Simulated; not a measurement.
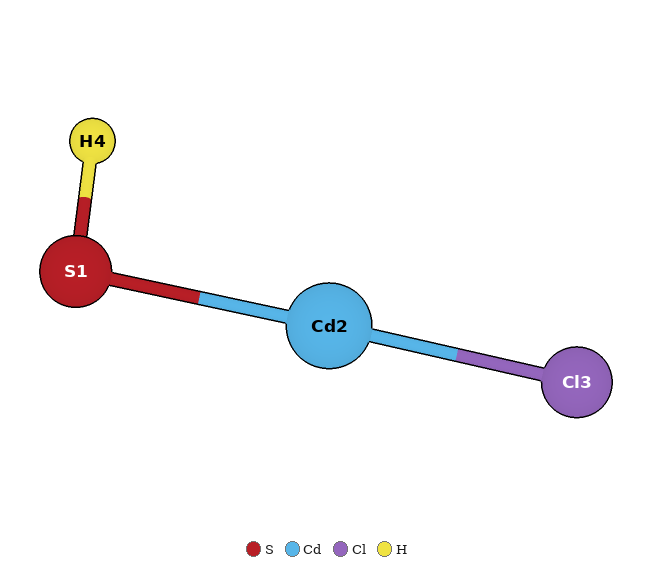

Numbered structure. Computed geometry: PBE0-D4/def2-TZVP optimisation. No frequency run is at hand to confirm it as a minimum.

Give the bond lengths.

```tsv
bond	length (Å)
S1–Cd2	2.324
S1–H4	1.345
Cd2–Cl3	2.278
```

The PBE0-D4/def2-TZVP relaxation behind this (4 atoms in its input) took 13 s (wall time) on 4 threads (processor not recorded). The program was a development build.
